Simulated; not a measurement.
## Geometry relaxation of C₂F₃O

C₂F₃O, multiplicity 2, computed with wB97X-V/def2-SVP, UKS.

Figures and captions count atoms from 1; the log counts them from 0 in places.

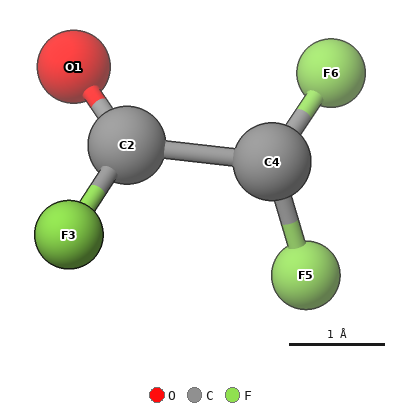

The input geometry (ball-and-stick view, seen at a tilt; atoms are numbered from 1 in the order of the input). Bond lengths as drawn: C–C 1.54 Å, C–F 1.32 to 1.33 Å and C–O 1.17 Å.

**Input file**
```yaml
crystal:
  periodic: [false, false, false]
  atoms:
    - {symbol: O, position_ang: [1.061180, -1.396170, 0.701140]}
    - {symbol: C, position_ang: [0.088980, -0.798110, 0.435150]}
    - {symbol: F, position_ang: [-1.136840, -1.201010, 0.739860]}
    - {symbol: C, position_ang: [0.018150, 0.551850, -0.306440]}
    - {symbol: F, position_ang: [-0.564330, 1.461580, 0.468830]}
    - {symbol: F, position_ang: [1.230750, 0.963590, -0.619810]}
basis:
  gaussian:
    orbitals: def2-SVP
magnetization:
  spin_polarized: true
  initial_magnetization: 1
hamiltonian:
  xc: {name: wB97X-V}
relax: {}
```

Hardware: 1 thread of Intel Xeon @ 2.50GHz (Skylake/Cascade Lake), 64 GiB of memory available, shared host.

Launch command:
```bash
dft run in.yaml --threads 1 --pin off --max-ram 3480MiB --events-out events.jsonl --progress --plain --runs-dir runs
```

**What the program printed**
```
The last accepted step is kept in runs//last_step.txt (removed where the run ends without a failure and the disk answers)
Functional definition: wB97X-V
  name "wB97X-V"
  parameter omega = 0.3/bohr
  parameter cx = 0.167
  parameter cx1 = 0.603
  parameter cx2 = 1.194
  parameter css0 = 0.556
  parameter css1 = -0.257
  parameter cos0 = 1.219
  parameter cos1 = -1.850
  parameter b = 6.0
  parameter c = 0.01
  exchange = spin_sum(e_x_unif_sr(omega)*poly(b97_u_x, 1 - cx, cx1, cx2)) + cx*exact_x_sr(omega) + exact_x_lr(omega)
  correlation = spin_sum(e_c_pw_same_spin*poly(b97_u_same, css0, css1))
      + integral(e_c_pw_opposite_spin*poly(b97_u_opposite, cos0, cos1)) + vv10(b, c)
895 factors; integrals over basis functions are off by at most 3.1e-4 eV
212 factors; integrals over basis functions are off by at most 4.3e-7 eV
mean field evaluation 1: about -12250.8226 eV, gradient 3.7e1 eV
mean field evaluation 2: about -12247.3869 eV, gradient 5.1e1 eV
mean field evaluation 4: about -12255.8750 eV, gradient 2.6e0 eV
mean field evaluation 8: about -12255.9528 eV, gradient 1.3e-1 eV
mean field evaluation 16: about -12255.9532 eV, gradient 9.1e-4 eV
mean field -12255.95317547 eV, -450.3979718149 hartree, gradient 3.4e-5 eV, S^2 0.754321; 0 other end points of the search recorded, 0 dependent functions left out
the calculation of the forces begins
reference -12255.95317494 eV, -450.3979717956 hartree; 24, 23 occupied and 60, 61 virtual orbitals, 895 factors
relax step   1: F+E_penalty+E_count = -12255.95317547 eV  Δ(F+E_penalty+E_count) = +0.000e0 eV  max|allowed force component| = 1.751e0 eV/Å  Δτ_max = 0.0000 Å  (36 SCF iters, accepted)
these checks for a lower state are left out or cut short: starts, cluster_reference, orbital_swaps, neighbouring_geometries, increment
895 factors; integrals over basis functions are off by at most 3.2e-4 eV
212 factors; integrals over basis functions are off by at most 4.5e-7 eV
mean field -12256.08927997 eV, -450.4029735633 hartree, gradient 1.7e-5 eV, S^2 0.755847; 0 other end points of the search recorded, 0 dependent functions left out
the calculation of the forces begins
reference -12256.08927944 eV, -450.4029735437 hartree; 24, 23 occupied and 60, 61 virtual orbitals, 895 factors
relax step   2: F+E_penalty+E_count = -12256.08927997 eV  Δ(F+E_penalty+E_count) = -1.361e-1 eV  max|allowed force component| = 1.057e0 eV/Å  Δτ_max = 0.0780 Å  (40 SCF iters, accepted)
these checks for a lower state are left out or cut short: starts, cluster_reference, orbital_swaps, neighbouring_geometries, increment
895 factors; integrals over basis functions are off by at most 3.5e-4 eV
212 factors; integrals over basis functions are off by at most 4.5e-7 eV
mean field evaluation 32: about -12256.1035 eV, gradient 2.8e-2 eV
mean field -12256.13484142 eV, -450.4046479156 hartree, gradient 2.5e-5 eV, S^2 0.758922; 0 other end points of the search recorded, 0 dependent functions left out
the calculation of the forces begins
reference -12256.13484087 eV, -450.4046478953 hartree; 24, 23 occupied and 60, 61 virtual orbitals, 895 factors
relax step   3: F+E_penalty+E_count = -12256.13484142 eV  Δ(F+E_penalty+E_count) = -4.556e-2 eV  max|allowed force component| = 1.638e0 eV/Å  Δτ_max = 0.1122 Å  (44 SCF iters, accepted)
these checks for a lower state are left out or cut short: starts, cluster_reference, orbital_swaps, neighbouring_geometries, increment
895 factors; integrals over basis functions are off by at most 3.3e-4 eV
212 factors; integrals over basis functions are off by at most 4.9e-7 eV
mean field -12256.20445230 eV, -450.4072060681 hartree, gradient 2.0e-5 eV, S^2 0.759820; 0 other end points of the search recorded, 0 dependent functions left out
the calculation of the forces begins
reference -12256.20445174 eV, -450.4072060476 hartree; 24, 23 occupied and 60, 61 virtual orbitals, 895 factors
relax step   4: F+E_penalty+E_count = -12256.20445230 eV  Δ(F+E_penalty+E_count) = -6.961e-2 eV  max|allowed force component| = 1.276e0 eV/Å  Δτ_max = 0.0800 Å  (39 SCF iters, accepted)
these checks for a lower state are left out or cut short: starts, cluster_reference, orbital_swaps, neighbouring_geometries, increment
895 factors; integrals over basis functions are off by at most 3.1e-4 eV
212 factors; integrals over basis functions are off by at most 4.8e-7 eV
mean field -12256.27747540 eV, -450.4098896177 hartree, gradient 2.0e-5 eV, S^2 0.759751; 0 other end points of the search recorded, 0 dependent functions left out
the calculation of the forces begins
reference -12256.27747483 eV, -450.4098895969 hartree; 24, 23 occupied and 60, 61 virtual orbitals, 895 factors
relax step   5: F+E_penalty+E_count = -12256.27747540 eV  Δ(F+E_penalty+E_count) = -7.302e-2 eV  max|allowed force component| = 7.457e-1 eV/Å  Δτ_max = 0.1850 Å  (43 SCF iters, accepted)
these checks for a lower state are left out or cut short: starts, cluster_reference, orbital_swaps, neighbouring_geometries, increment
895 factors; integrals over basis functions are off by at most 3.3e-4 eV
212 factors; integrals over basis functions are off by at most 5.0e-7 eV
mean field -12256.28652407 eV, -450.4102221503 hartree, gradient 2.2e-5 eV, S^2 0.760495; 0 other end points of the search recorded, 0 dependent functions left out
the calculation of the forces begins
reference -12256.28652350 eV, -450.4102221293 hartree; 24, 23 occupied and 60, 61 virtual orbitals, 895 factors
relax step   6: F+E_penalty+E_count = -12256.28652407 eV  Δ(F+E_penalty+E_count) = -9.049e-3 eV  max|allowed force component| = 3.802e-1 eV/Å  Δτ_max = 0.0412 Å  (38 SCF iters, accepted)
these checks for a lower state are left out or cut short: starts, cluster_reference, orbital_swaps, neighbouring_geometries, increment
895 factors; integrals over basis functions are off by at most 3.2e-4 eV
212 factors; integrals over basis functions are off by at most 5.2e-7 eV
mean field evaluation 64: about -12256.2898 eV, gradient 4.3e-4 eV
mean field -12256.28982811 eV, -450.4103435716 hartree, gradient 2.2e-5 eV, S^2 0.760604; 0 other end points of the search recorded, 0 dependent functions left out
the calculation of the forces begins
reference -12256.28982754 eV, -450.4103435506 hartree; 24, 23 occupied and 60, 61 virtual orbitals, 895 factors
relax step   7: F+E_penalty+E_count = -12256.28982811 eV  Δ(F+E_penalty+E_count) = -3.304e-3 eV  max|allowed force component| = 2.261e-1 eV/Å  Δτ_max = 0.0456 Å  (38 SCF iters, accepted)
these checks for a lower state are left out or cut short: starts, cluster_reference, orbital_swaps, neighbouring_geometries, increment
895 factors; integrals over basis functions are off by at most 3.2e-4 eV
212 factors; integrals over basis functions are off by at most 5.2e-7 eV
mean field -12256.29512185 eV, -450.4105381126 hartree, gradient 2.0e-5 eV, S^2 0.760624; 0 other end points of the search recorded, 0 dependent functions left out
the calculation of the forces begins
reference -12256.29512128 eV, -450.4105380916 hartree; 24, 23 occupied and 60, 61 virtual orbitals, 895 factors
relax step   8: F+E_penalty+E_count = -12256.29512185 eV  Δ(F+E_penalty+E_count) = -5.294e-3 eV  max|allowed force component| = 7.718e-2 eV/Å  Δτ_max = 0.0300 Å  (37 SCF iters, accepted)
these checks for a lower state are left out or cut short: starts, cluster_reference, orbital_swaps, neighbouring_geometries, increment
895 factors; integrals over basis functions are off by at most 3.2e-4 eV
212 factors; integrals over basis functions are off by at most 5.2e-7 eV
mean field -12256.29528023 eV, -450.4105439331 hartree, gradient 1.3e-5 eV, S^2 0.760573; 0 other end points of the search recorded, 0 dependent functions left out
the calculation of the forces begins
reference -12256.29527966 eV, -450.4105439121 hartree; 24, 23 occupied and 60, 61 virtual orbitals, 895 factors
relax step   9: F+E_penalty+E_count = -12256.29528023 eV  Δ(F+E_penalty+E_count) = -1.584e-4 eV  max|allowed force component| = 1.191e-2 eV/Å  Δτ_max = 0.0024 Å  (33 SCF iters, accepted)
these checks for a lower state are left out or cut short: starts, cluster_reference, orbital_swaps, neighbouring_geometries, increment
895 factors; integrals over basis functions are off by at most 3.2e-4 eV
212 factors; integrals over basis functions are off by at most 5.2e-7 eV
mean field -12256.29529144 eV, -450.4105443451 hartree, gradient 5.1e-5 eV, S^2 0.760593; 0 other end points of the search recorded, 0 dependent functions left out
the calculation of the forces begins
reference -12256.29529087 eV, -450.4105443241 hartree; 24, 23 occupied and 60, 61 virtual orbitals, 895 factors
relax step  10: F+E_penalty+E_count = -12256.29529144 eV  Δ(F+E_penalty+E_count) = -1.121e-5 eV  max|allowed force component| = 4.011e-3 eV/Å  Δτ_max = 0.0010 Å  (27 SCF iters, accepted)
895 factors; integrals over basis functions are off by at most 3.2e-4 eV
212 factors; integrals over basis functions are off by at most 5.2e-7 eV
mean field evaluation 96: about -12256.2953 eV, gradient 1.6e-2 eV
```

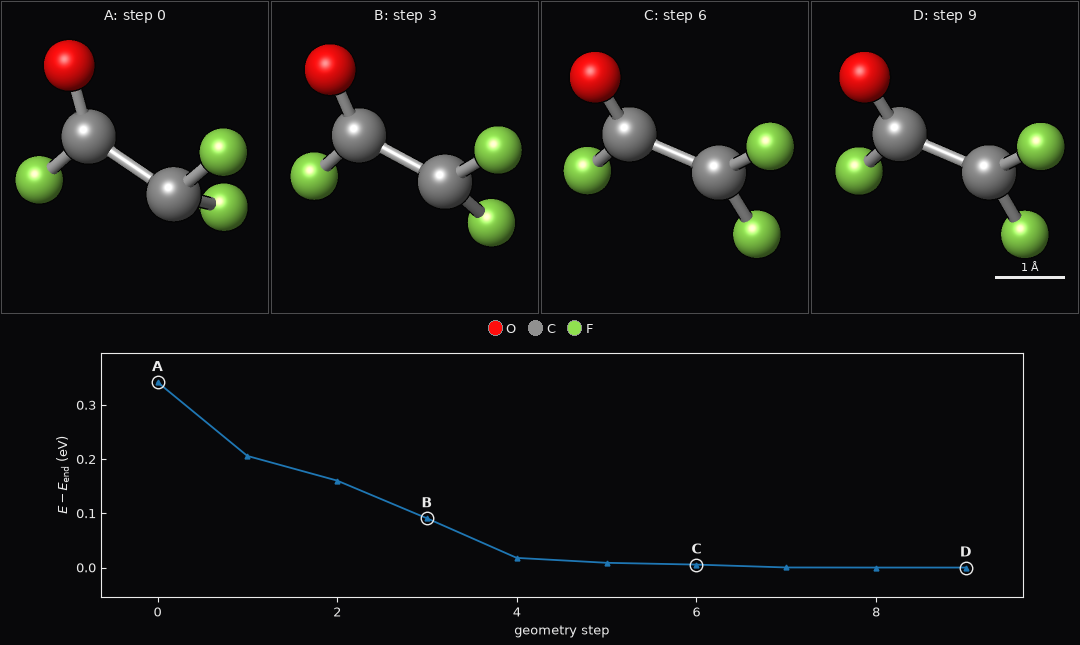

Frames of the relaxation (ball-and-stick view, seen at a tilt) above the curves, on which the letters mark them (the first geometry is step 0 here and step 1 in the log).

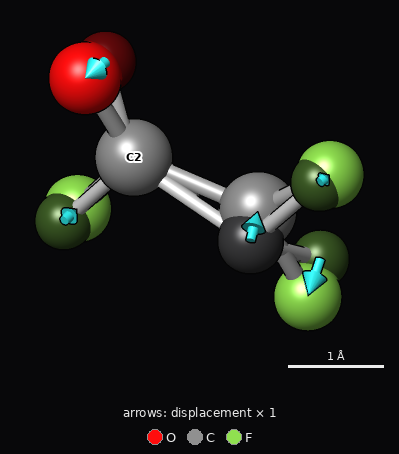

Start (faint) and end (solid) with the displacements as teal arrows, at true length (ball-and-stick view, seen at a tilt). The two geometries are laid on each other by the best rigid fit. The energy falls by 0.342 eV in 9 geometry steps. Largest force component: 1.8 eV/Å at the start, 0.004 eV/Å at the end. F5 moves most after the best rigid fit: 0.45 Å. Largest moves by element: F 0.45 Å, C 0.36 Å, O 0.36 Å. Among the contacts that change: C2–C4 1.542 → 1.436 Å, C4–F5 1.330 → 1.302 Å, O1–C2 1.172 → 1.195 Å, C4–F6 1.318 → 1.299 Å. Among the angles that change: C2–C4–F5 109.8° → 123.8°, C2–C4–F6 110.2° → 121.4°, F5–C4–F6 109.1° → 114.8°. (Atoms are counted from 1 in the order of the input.)

```
mean field -12256.29529144 eV, -450.4105443451 hartree, gradient 5.1e-5 eV, S^2 0.760593; 1 other end points of the search recorded, 0 dependent functions left out
the calculation of the forces begins
reference -12256.29529087 eV, -450.4105443241 hartree; 24, 23 occupied and 60, 61 virtual orbitals, 895 factors
Total energy: -12256.29529087 eV, -450.4105443241 hartree
Atom 0 at     1.004494    -1.593545     0.400393 Å, force     0.001185    -0.000865    -0.000457 eV/Å
Atom 1 at     0.119112    -0.793116     0.458185 Å, force     0.003241    -0.004011     0.000737 eV/Å
Atom 2 at    -1.092653    -1.069391     0.959769 Å, force     0.000530     0.003399    -0.001374 eV/Å
Atom 3 at     0.190424     0.570118     0.013900 Å, force    -0.001037     0.001787    -0.000270 eV/Å
Atom 4 at    -0.799381     1.411572     0.095274 Å, force    -0.002183     0.002617    -0.000149 eV/Å
Atom 5 at     1.275894     1.056093    -0.508791 Å, force    -0.001737    -0.002926     0.001513 eV/Å
Dipole moment:    -0.113709     0.372648    -0.075686 e Å
```

**Trajectory as extended XYZ (Å, eV, eV/Å), 10 frames, from step=1 to step=10**
```
6
Properties=species:S:1:pos:R:3:forces:R:3 step=1 energy=-12255.95318
O     1.0612   -1.3962    0.7011    0.6363  -0.4031   0.0617
C     0.0890   -0.7981    0.4351   -0.8715   0.8227  -0.8450
F    -1.1368   -1.2010    0.7399   -0.1431  -0.0486   0.1157
C     0.0181    0.5518   -0.3064    1.0154  -0.2449   1.7506
F    -0.5643    1.4616    0.4688   -0.4351  -0.0936  -0.5645
F     1.2308    0.9636   -0.6198   -0.2019  -0.0325  -0.5185
6
Properties=species:S:1:pos:R:3:forces:R:3 step=2 energy=-12256.08928
O     1.0595   -1.4466    0.6756    0.1659  -0.2716  -0.1985
C     0.0928   -0.8139    0.4386   -0.1592   1.0569  -0.1862
F    -1.1392   -1.1911    0.7614   -0.0211   0.0067  -0.0210
C     0.0618    0.5490   -0.2418    0.2797   0.0312   0.9127
F    -0.6145    1.4875    0.4208    0.1181  -0.5809  -0.5545
F     1.2376    0.9969   -0.6360   -0.3834  -0.2423   0.0474
6
Properties=species:S:1:pos:R:3:forces:R:3 step=3 energy=-12256.13484
O     1.0588   -1.5127    0.5888   -0.9266   0.8038   0.0676
C     0.1090   -0.7830    0.4991    0.8648  -1.0075  -0.7017
F    -1.1351   -1.1694    0.7759    0.0592   0.1716   0.3500
C     0.1080    0.5337   -0.1536   -0.1422   1.6377   0.6329
F    -0.6865    1.5062    0.3369    0.8181  -1.2471  -0.7356
F     1.2437    1.0070   -0.6282   -0.6732  -0.3585   0.3868
6
Properties=species:S:1:pos:R:3:forces:R:3 step=4 energy=-12256.20445
O     1.0504   -1.5255    0.5611   -0.6690   0.4287  -0.3210
C     0.1059   -0.7984    0.4432    0.5115  -0.5247   0.4623
F    -1.1269   -1.1312    0.8457    0.2088   0.1353  -0.1011
C     0.1253    0.5344   -0.1446   -0.3278   1.2761   0.3057
F    -0.7192    1.4769    0.2942    0.7746  -1.0560  -0.5881
F     1.2623    1.0255   -0.5809   -0.4981  -0.2594   0.2421
6
Properties=species:S:1:pos:R:3:forces:R:3 step=5 energy=-12256.27748
O     0.9994   -1.5794    0.4260    0.7457  -0.5199  -0.0896
C     0.1190   -0.7857    0.4541   -0.1669   0.2732  -0.0458
F    -1.0820   -1.0635    0.9454   -0.5929  -0.0558   0.2179
C     0.1696    0.5574   -0.0500    0.1779  -0.1918   0.0129
F    -0.7957    1.4042    0.1423   -0.0191   0.3230  -0.0929
F     1.2875    1.0487   -0.4990   -0.1447   0.1714  -0.0026
6
Properties=species:S:1:pos:R:3:forces:R:3 step=6 energy=-12256.28652
O     1.0009   -1.6048    0.3987   -0.1772   0.2875   0.0280
C     0.1237   -0.7929    0.4601   -0.0457  -0.0568  -0.0780
F    -1.0909   -1.0653    0.9738    0.2535   0.1243  -0.1214
C     0.1835    0.5677   -0.0297   -0.3802  -0.3772   0.3087
F    -0.8082    1.4110    0.1036    0.3391  -0.1048  -0.0791
F     1.2889    1.0661   -0.4878    0.0106   0.1271  -0.0582
6
Properties=species:S:1:pos:R:3:forces:R:3 step=7 energy=-12256.28983
O     1.0076   -1.5848    0.4017    0.0711  -0.0033  -0.0228
C     0.1133   -0.7946    0.4617    0.0574   0.0529  -0.0488
F    -1.0895   -1.0947    0.9602   -0.1495   0.0936   0.0325
C     0.1817    0.5710    0.0158    0.0916  -0.0152  -0.0269
F    -0.7846    1.4371    0.0882   -0.2261  -0.0780   0.0979
F     1.2694    1.0477   -0.5087    0.1554  -0.0500  -0.0318
6
Properties=species:S:1:pos:R:3:forces:R:3 step=8 energy=-12256.29512
O     1.0043   -1.5922    0.4008    0.0279  -0.0150  -0.0054
C     0.1190   -0.7919    0.4579   -0.0356  -0.0572   0.0295
F    -1.0931   -1.0708    0.9600    0.0273   0.0325  -0.0191
C     0.1907    0.5696    0.0122   -0.0772   0.0003   0.0281
F    -0.7983    1.4117    0.0961   -0.0123   0.0125  -0.0007
F     1.2753    1.0553   -0.5082    0.0699   0.0269  -0.0324
6
Properties=species:S:1:pos:R:3:forces:R:3 step=9 energy=-12256.29528
O     1.0046   -1.5945    0.4008   -0.0046   0.0119  -0.0019
C     0.1198   -0.7934    0.4581   -0.0066   0.0048   0.0001
F    -1.0924   -1.0686    0.9594   -0.0020  -0.0054   0.0026
C     0.1899    0.5701    0.0135    0.0116  -0.0064  -0.0013
F    -0.7997    1.4119    0.0956    0.0043  -0.0066   0.0003
F     1.2757    1.0562   -0.5086   -0.0027   0.0017   0.0002
6
Properties=species:S:1:pos:R:3:forces:R:3 step=10 energy=-12256.29529
O     1.0045   -1.5935    0.4004    0.0012  -0.0009  -0.0005
C     0.1191   -0.7931    0.4582    0.0032  -0.0040   0.0007
F    -1.0927   -1.0694    0.9598    0.0005   0.0034  -0.0014
C     0.1904    0.5701    0.0139   -0.0010   0.0018  -0.0003
F    -0.7994    1.4116    0.0953   -0.0022   0.0026  -0.0001
F     1.2759    1.0561   -0.5088   -0.0017  -0.0029   0.0015
```

**Results in brief**

| quantity | value |
| --- | --- |
| outcome | converged |
| total energy | −450.410544 hartree |
| basis functions | 84 |
| largest force | 0.005 eV/Å |
| ⟨S²⟩ | 0.761 |
| SCF solution under orbital rotations | stable |
| dipole moment | 1.91 D |
| wall time | 2.6 min |
| peak memory | 0.35 GiB |
